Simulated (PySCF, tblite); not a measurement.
**C5H14GaN: geometry, infrared bands and NMR shifts**

Wanted: the infrared bands and NMR shifts of C5H14GaN (`CC[N]([GaH2])C(C)C`), by calculation.

Computed with tblite 0.8.0 and PySCF 2.14.0, with density-fitted response routines of our own, on a single molecule in the gas phase. Atoms are numbered from 0 throughout.

### 1 The molecule as given

21 atoms, charge 0, multiplicity 1; geometry from: force field or distance geometry start.

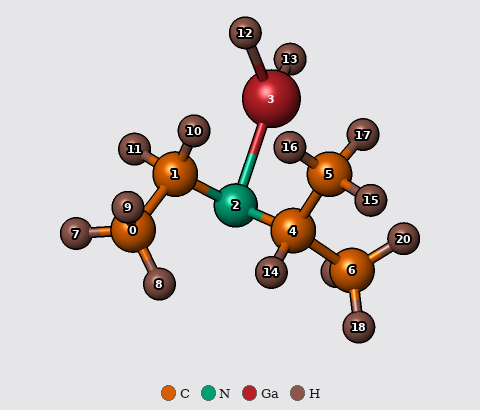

The starting geometry (carbon orange, nitrogen teal, gallium red, hydrogen brown), atoms numbered.

### 2 Relaxing the molecule with GFN2-xTB

What the job is given:

```
{"job": {"kind": "relax", "xc": "GFN2-xTB", "basis": "xTB"}, "charge": 0, "multiplicity": 1}
C     -1.652100    -1.846000     0.230500
C     -1.492800    -0.370900    -0.080100
N     -0.268900    -0.070300    -0.755400
Ga    -0.657400     2.032400    -0.597900
C      0.890700    -0.264900     0.038700
C      0.991700     0.563800     1.271500
C      2.158900    -0.059400    -0.816500
H     -2.535400    -2.231900    -0.317300
H     -0.751100    -2.455700     0.057300
H     -1.908700    -1.933000     1.326200
H     -1.557700     0.183800     0.856200
H     -2.379700    -0.084600    -0.706100
H     -1.627800     2.393300     0.735300
H     -0.735400     3.177600    -1.348100
H      0.928500    -1.315700     0.363700
H      1.899400     0.265900     1.895400
H      0.140200     0.391200     1.931700
H      1.162500     1.641900     1.062000
H      2.777300    -0.983700    -0.764300
H      1.903200     0.185600    -1.866100
H      2.705600     0.797600    -0.362600
```

On the command line:

```
OMP_NUM_THREADS=1 python probes_run.py task.json out
```

One launch serves the whole session: the jobs run in the order shown.

Output:

```text
step      E/eV     max force
  0    -595.68012    4.152
  1    -596.26691    1.559
  2    -596.41493    0.876
  3    -596.49280    0.793
  4    -596.55755    1.060
  5    -596.62712    1.054
  6    -596.67937    0.716
  7    -596.71216    0.295
  8    -596.72770    0.313
  9    -596.74026    0.433
 10    -596.75691    0.453
 11    -596.77461    0.349
 12    -596.79186    0.337
 13    -596.80995    0.365
 14    -596.83052    0.435
 15    -596.85369    0.436
 16    -596.88004    0.401
 17    -596.90588    0.344
 18    -596.92482    0.305
 19    -596.94035    0.277
 20    -596.95831    0.326
 21    -596.97689    0.388
 22    -596.99351    0.292
 23    -597.00657    0.212
 24    -597.01811    0.227
 25    -597.02996    0.270
 26    -597.04144    0.284
 27    -597.05209    0.261
 28    -597.06283    0.268
 29    -597.07484    0.327
 30    -597.08847    0.347
 31    -597.10180    0.327
 32    -597.10773    0.317
 33    -597.12342    0.250
 34    -597.13443    0.208
 35    -597.14706    0.207
 36    -597.15935    0.308
 37    -597.17273    0.296
 38    -597.18405    0.273
 39    -597.19743    0.356
 40    -597.21446    0.286
 41    -597.24111    0.282
 42    -597.24994    0.285
 43    -597.26586    0.243
 44    -597.27711    0.268
 45    -597.29344    0.253
 46    -597.30557    0.239
 47    -597.30721    0.346
 48    -597.31902    0.292
 49    -597.32497    0.188
 50    -597.33254    0.113
 51    -597.33903    0.164
 52    -597.34408    0.158
 53    -597.34972    0.146
 54    -597.35599    0.169
 55    -597.36376    0.170
 56    -597.37264    0.193
 57    -597.38181    0.181
 58    -597.38948    0.218
 59    -597.39403    0.202
 60    -597.39942    0.195
 61    -597.40283    0.146
 62    -597.40652    0.159
 63    -597.41036    0.132
 64    -597.41532    0.141
 65    -597.42002    0.144
 66    -597.42449    0.139
 67    -597.42947    0.225
 68    -597.43571    0.272
 69    -597.44273    0.265
 70    -597.44725    0.229
 71    -597.45559    0.205
 72    -597.46216    0.183
 73    -597.47114    0.190
 74    -597.47755    0.192
 75    -597.48653    0.159
 76    -597.49353    0.142
 77    -597.49599    0.225
 78    -597.50116    0.154
 79    -597.50417    0.120
 80    -597.51253    0.132
 81    -597.51546    0.122
 82    -597.52044    0.117
 83    -597.52292    0.114
 84    -597.52527    0.084
 85    -597.52751    0.094
 86    -597.52947    0.088
 87    -597.53101    0.095
 88    -597.53281    0.111
 89    -597.53501    0.105
 90    -597.53738    0.123
 91    -597.53930    0.093
 92    -597.54101    0.087
 93    -597.54244    0.080
 94    -597.54354    0.068
 95    -597.54475    0.079
 96    -597.54604    0.074
 97    -597.54726    0.065
 98    -597.54817    0.053
 99    -597.54880    0.050
100    -597.54931    0.048
101    -597.54981    0.047
102    -597.55035    0.048
103    -597.55086    0.052
104    -597.55127    0.039
105    -597.55158    0.037
106    -597.55183    0.041
107    -597.55203    0.036
108    -597.55218    0.028
109    -597.55226    0.019
110    -597.55230    0.015
111    -597.55234    0.016
112    -597.55240    0.019
113    -597.55246    0.019
114    -597.55253    0.019
115    -597.55259    0.023
116    -597.55267    0.024
117    -597.55276    0.023
118    -597.55284    0.018
119    -597.55290    0.014
120    -597.55293    0.011
121    -597.55295    0.011
122    -597.55298    0.012
123    -597.55302    0.014
124    -597.55306    0.013
125    -597.55309    0.014
126    -597.55311    0.013
127    -597.55313    0.011
128    -597.55316    0.012
129    -597.55318    0.009
```

Along the way: (not every step is listed)

```
step  energy from step 0 (eV)  largest force (eV/Å)
   0                   0.0000                4.1524
   1                  -0.5868                1.5588
   2                  -0.7348                0.8758
   3                  -0.8127                0.7935
   4                  -0.8774                1.0602
   5                  -0.9470                1.0537
   6                  -0.9992                0.7160
   7                  -1.0320                0.2949
   8                  -1.0476                0.3132
  19                  -1.2602                0.2771
  30                  -1.4084                0.3470
  41                  -1.5610                0.2825
  52                  -1.6640                0.1581
  63                  -1.7302                0.1319
  74                  -1.7974                0.1922
  85                  -1.8474                0.0943
  96                  -1.8659                0.0741
 107                  -1.8719                0.0363
 118                  -1.8727                0.0185
 124                  -1.8729                0.0127
 125                  -1.8730                0.0136
 126                  -1.8730                0.0129
 127                  -1.8730                0.0112
 128                  -1.8730                0.0124
 129                  -1.8731                0.0095
```

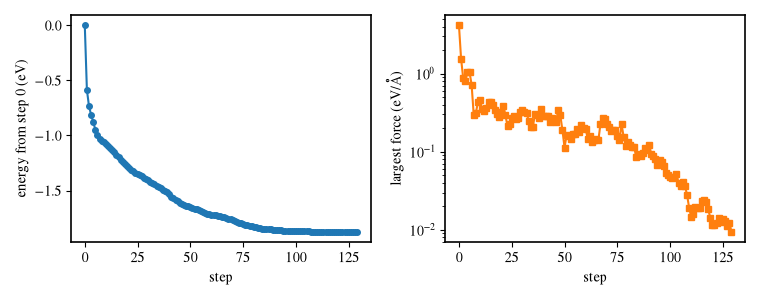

Energy and force, step by step.

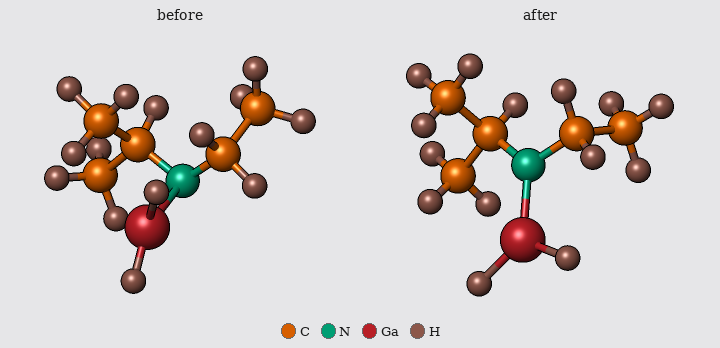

Before and after, at one scale.

Close pairs (by a distance rule), those that changed most:

```
   bond  before (Å)  after (Å)  change (Å)
 N2–Ga3       2.144      1.828      -0.316
Ga3–H13       1.371      1.554      +0.183
Ga3–H12       1.688      1.558      -0.130
 C5–H15       1.141      1.087      -0.054
  C4–C5       1.489      1.533      +0.044
  C0–H9       1.129      1.088      -0.041
  N2–C4       1.419      1.455      +0.036
 C6–H18       1.113      1.088      -0.026
```

The end geometry stands in the next job.

### 3 Vibrational analysis with GFN2-xTB

What the job is given:

```
{"job": {"kind": "ir", "xc": "GFN2-xTB", "basis": "xTB"}, "charge": 0, "multiplicity": 1}
C     -1.847897    -1.668832    -0.199298
C     -1.542213    -0.350527     0.515123
N     -0.380603     0.330023    -0.031955
Ga    -0.698434     1.699727    -1.199764
C      0.914016    -0.179259     0.393330
C      1.306144     0.378302     1.766336
C      1.963140     0.214960    -0.640481
H     -2.757094    -2.111574     0.200503
H     -1.982542    -1.479732    -1.265504
H     -1.032047    -2.377311    -0.075306
H     -1.419211    -0.534564     1.588596
H     -2.407784     0.318807     0.384678
H     -2.207527     2.067257    -1.322198
H      0.369611     2.461569    -2.032540
H      0.872377    -1.275965     0.460389
H      2.291672     0.021908     2.056214
H      0.590522     0.075222     2.527022
H      1.320265     1.467760     1.719522
H      2.925653    -0.237161    -0.412234
H      1.640974    -0.106760    -1.634382
H      2.072057     1.303094    -0.643818
```

Output:

```text
mode    cm-1     km/mol
  1      42.6      0.05
  2      60.0      0.49
  3     128.1      4.65
  4     164.2      3.46
  5     171.3      5.03
  6     197.3      0.78
  7     211.8      1.28
  8     272.6      1.68
  9     292.8      5.09
 10     300.4      3.88
 11     375.4     11.41
 12     411.0    149.93
 13     431.5     22.68
 14     484.6     70.50
 15     519.6     35.79
 16     546.0     12.06
 17     729.4    293.70
 18     806.8      4.18
 19     887.3      1.66
 20     931.3      5.10
 21     935.0      4.41
 22     968.1      0.22
 23     988.3      8.62
 24    1067.3      7.23
 25    1098.4      5.64
 26    1121.2     24.68
 27    1132.7     18.84
 28    1178.6     31.31
 29    1194.9     61.46
 30    1272.3     25.62
 31    1304.6     12.21
 32    1316.1     15.74
 33    1327.5     15.18
 34    1382.3      7.64
 35    1395.9      2.65
 36    1400.9     10.34
 37    1454.0      3.07
 38    1462.3      3.61
 39    1466.7      3.65
 40    1487.3      1.81
 41    1488.4      2.30
 42    1494.4      1.37
 43    1496.9      2.29
 44    1660.8    117.60
 45    1689.1    733.44
 46    2835.4     38.09
 47    2864.1     71.97
 48    2903.7     63.99
 49    2951.5     32.54
 50    2958.8     39.74
 51    2986.8     47.92
 52    2995.1     47.29
 53    3026.7      2.77
 54    3031.0     38.20
 55    3032.5     77.08
 56    3033.1     28.75
 57    3035.4     32.79
```

The strongest bands and the atoms that carry them (share of the mass-weighted mode):

```
cm⁻¹  km/mol                         atoms
 411   149.9   H12 37 %, H13 29 %, N2 10 %
 485    70.5   H12 35 %, H13 31 %, N2 12 %
 729   293.7            H13 50 %, H12 47 %
1661   117.6            H12 65 %, H13 34 %
1689   733.4            H13 64 %, H12 33 %
2864    72.0                      H14 92 %
2904    64.0                      H10 92 %
3032    77.1  H15 43 %, H18 26 %, H16 21 %
```

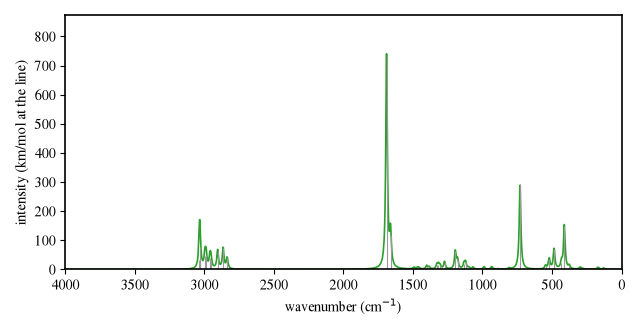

The infrared spectrum from these modes, unscaled. Lines are broadened to a width of 14 cm⁻¹ (Lorentzian).

### 4 Nuclear shieldings: PBE0/pcSseg-1

Settings changed since step 3:

```diff
@@ -1,2 +1,2 @@
-{"job": {"kind": "ir", "xc": "GFN2-xTB", "basis": "xTB"}, "charge": 0, "multiplicity": 1}
+{"job": {"kind": "nmr", "xc": "PBE0", "basis": "pcSseg-1"}, "charge": 0, "multiplicity": 1}
 C     -1.847897    -1.668832    -0.199298
```

Method: GIAO PBE0/pcSseg-1 NMR shielding, non-relativistic, gas phase.

Output:

```text
coarse grid: 73048 points
cycle   1  E = -2177.6439029248  dE = -6.368e-02  |g| = 1.040e+00  |ddm| = 3.971e+00
cycle   2  E = -2177.4828723042  dE =  1.610e-01  |g| = 1.376e+00  |ddm| = 1.391e+00
cycle   3  E = -2177.7416540948  dE = -2.588e-01  |g| = 3.010e-01  |ddm| = 1.060e+00
cycle   4  E = -2177.7615085185  dE = -1.985e-02  |g| = 6.690e-02  |ddm| = 2.745e-01
cycle   5  E = -2177.7622329552  dE = -7.244e-04  |g| = 1.367e-02  |ddm| = 6.613e-02
cycle   6  E = -2177.7622674351  dE = -3.448e-05  |g| = 4.113e-03  |ddm| = 1.612e-02
cycle   7  E = -2177.7622712770  dE = -3.842e-06  |g| = 6.722e-04  |ddm| = 3.238e-03
final grid: 155536 points
cycle   8  E = -2177.7622504266  dE = -1.926e-07  |g| = 5.912e-04  |ddm| = 3.078e-03
cycle   9  E = -2177.7622504196  dE =  7.006e-09  |g| = 6.582e-04  |ddm| = 1.031e-03
cycle  10  E = -2177.7622505084  dE = -8.884e-08  |g| = 9.710e-05  |ddm| = 4.681e-04
cycle  11  E = -2177.7622505099  dE = -1.437e-09  |g| = 3.004e-05  |ddm| = 1.006e-04
cycle  12  E = -2177.7622505100  dE = -1.864e-10  |g| = 5.895e-06  |ddm| = 2.790e-05
converged SCF energy = -2177.7622505100

GIAO shielding tensors (ppm)
atom      isotropic    diamagn.    paramagn.     s11        s22        s33       span
  0 C      163.534     248.547     -85.012    133.955    170.308    186.340     52.385
  1 C      135.622     243.869    -108.247    113.392    125.328    168.145     54.752
  2 N       90.732     332.539    -241.807    -50.344    141.314    181.226    231.570
  3 Ga    1307.002    2642.002   -1335.000   1226.867   1324.499   1369.641    142.774
  4 C      134.103     242.398    -108.296    115.013    129.628    157.668     42.655
  5 C      157.747     248.229     -90.482    127.379    159.188    186.674     59.296
  6 C      152.280     250.708     -98.428    129.662    149.461    177.717     48.055
  7 H       30.611      28.675       1.936     26.335     27.293     38.205     11.869
  8 H       31.020      30.912       0.108     27.384     30.016     35.662      8.278
  9 H       29.945      31.309      -1.364     25.274     30.021     34.540      9.266
 10 H       28.440      31.589      -3.149     23.103     28.963     33.254     10.151
 11 H       27.760      31.500      -3.739     22.128     28.790     32.363     10.235
 12 H       26.367      29.978      -3.611     20.815     21.757     36.531     15.716
 13 H       25.832      29.579      -3.747     19.645     21.971     35.878     16.234
 14 H       28.517      33.316      -4.799     24.239     28.777     32.534      8.295
 15 H       30.550      30.124       0.425     26.135     27.815     37.699     11.564
 16 H       29.740      31.069      -1.329     24.877     28.969     35.374     10.497
 17 H       31.313      31.289       0.024     28.300     29.853     35.784      7.484
 18 H       30.087      30.486      -0.400     25.751     27.676     36.833     11.082
 19 H       30.447      32.197      -1.750     26.610     28.911     35.820      9.209
 20 H       29.972      32.251      -2.279     26.313     30.017     33.587      7.274
```

Run time: 99 s. Hardware: 1 thread of Arm Neoverse N1, shared host; peak memory 0.96 GiB.

Shifts follow as δ = σ(reference) − σ, with reference shieldings (ppm) from runs at the same level and on the same kind of geometry: ¹H TMS 31.72, ¹³C TMS 186.9, ¹⁵N NH3 267.7. The references are single molecules in the gas phase, so shifts against H2O, NH3, PH3, H3PO4 or CFCl3 are not on the usual liquid scales and can be off by tens of ppm. Atoms listed in one row are averaged.

```
                       atoms                         environment  σ (ppm)  δ (ppm)
                          C4                  sp3 CH bonded to N    134.1     52.8
                          C1                 sp3 CH2 bonded to N    135.6     51.3
                      C5, C6                       methyl carbon    155.0     31.9
                          C0                       methyl carbon    163.5     23.4
                    H12, H13        hydrogen on a Ga bonded to N    26.10     5.62
                    H10, H11  hydrogen on an sp3 CH2 bonded to N    28.10     3.62
                         H14   hydrogen on an sp3 CH bonded to N    28.52     3.20
H15, H16, H17, H18, H19, H20         hydrogen on a methyl carbon    30.35     1.37
                  H7, H8, H9         hydrogen on a methyl carbon    30.53     1.19
                          N2          nitrogen bonded to 2 C, Ga     90.7    177.0
                         Ga3                 Ga bonded to N, 2 H     1307        –
```

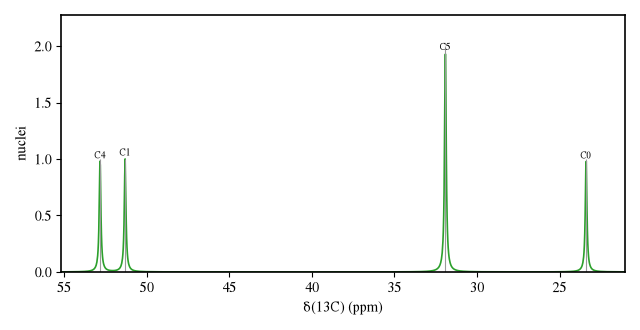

¹³C lines at the computed shifts, without couplings. Lines are broadened to a width of 0.12 ppm (Lorentzian).

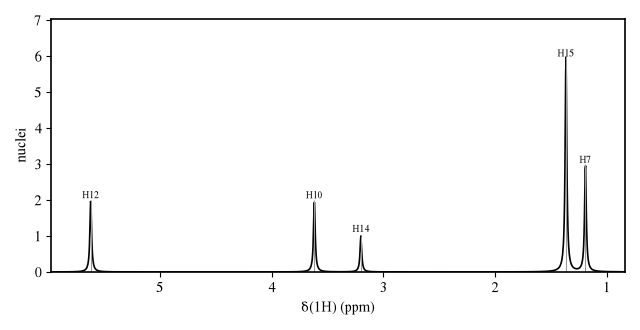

¹H lines at the computed shifts, without couplings. Lines are broadened to a width of 0.02 ppm (Lorentzian).

Charges from the same density, by scheme (e):

```
 atoms  Mulliken    IAO  Hirshfeld  ESP fit
    C0     -0.27  -0.42      -0.13    -0.28
    C1     -0.03  -0.13      -0.03     0.14
    N2     -0.87  -0.44      -0.18    -0.52
   Ga3      0.51   0.46       0.39     0.61
    C4     -0.11   0.02       0.02     0.54
C5, C6     -0.22  -0.42      -0.12    -0.70
```

IAO charges:

C0 -0.42; C1 -0.13; N2 -0.44; Ga3 0.46; C4 0.02; C5 -0.42; C6 -0.41; H7 0.14; H8 0.14; H9 0.13; H10 0.12; H11 0.13; H12 -0.14; H13 -0.13; H14 0.12; H15 0.14; H16 0.14; H17 0.14; H18 0.14; H19 0.14; H20 0.14

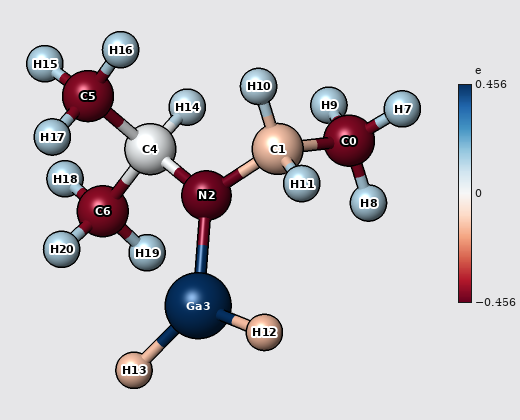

IAO charges, as colours on the atoms.

Mayer bond orders: C0–C1 1.05, C1–N2 0.95, N2–Ga3 0.92, N2–C4 0.91, C4–C5 1.02, C4–C6 1.06.

Orbitals, density, ELF and potential are computed afterwards from the orbital file.

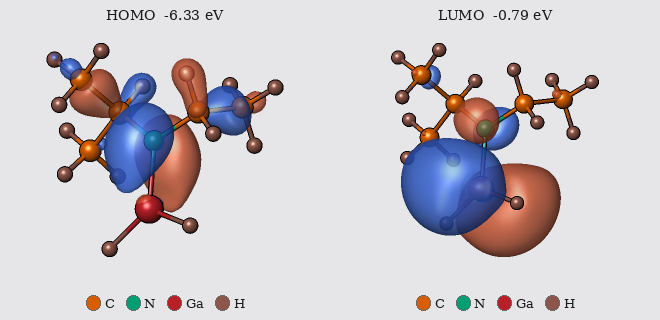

PBE0/pcSseg-1 orbitals near the gap, drawn at the value that encloses 70 % of each; the two colours are the two signs.

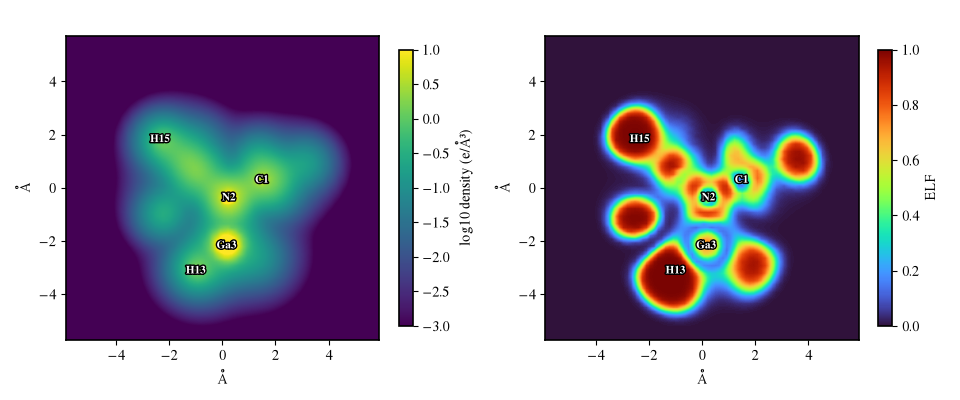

Density (left) and ELF (right) in a plane through or near 5 of the atoms.

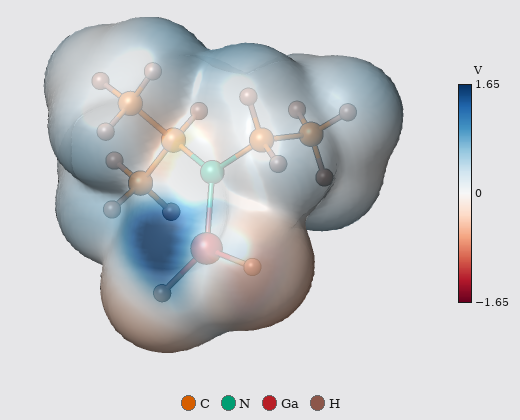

Electrostatic potential on the surface of density 0.002 e/bohr³; red is low, blue high. It runs from -0.50 to 1.65 V.

### 5 Results

| quantity | value |
| --- | --- |
| strongest single infrared mode (GFN2-xTB) | 1689 cm⁻¹, 733 km/mol |
| zero-point energy (GFN2-xTB) | 109.2 kcal/mol |
| ¹³C shifts against TMS (PBE0/pcSseg-1, means over atoms taken as alike) | 52.8, 51.3, 31.9, 23.4 ppm |
| ¹H shifts against TMS (PBE0/pcSseg-1, means over atoms taken as alike) | 5.62, 3.62, 3.20, 1.37, 1.19 ppm |
| ¹⁵N shifts against NH3 (PBE0/pcSseg-1) | 177.0 ppm |
| shieldings of Ga (PBE0/pcSseg-1) | Ga3 1307.0 ppm |
| surface potential, least and greatest | -0.50 V and 1.65 V |

What this shows: Over 129 steps the energy fell by 1.873 eV; of the close pairs, N2–Ga3 changed most, 2.144 to 1.828 Å. No mode is imaginary among the 57: a minimum at this level. The strongest single mode, at 1689 cm⁻¹, moves mainly H13 and H12. GFN2-xTB is a fitted tight-binding method: band positions and strengths are rough. Its intensities can rank the bands wrongly. C4 (sp3 CH bonded to N) lies farthest downfield among carbon, at 52.8 ppm; pulled downfield by the heteroatom. At PBE0/pcSseg-1: Shielding is most anisotropic at N2 (span 232 ppm, paramagnetic term -242 ppm). At PBE0/pcSseg-1, counted by nearest atom on the grid, the HOMO lies on N2 58 %; Ga3 8 %, the LUMO on Ga3 42 %; H12, H13 about 15 % each. Spin-orbit coupling is left out, which matters for shieldings and couplings at and beside the heavy atoms.
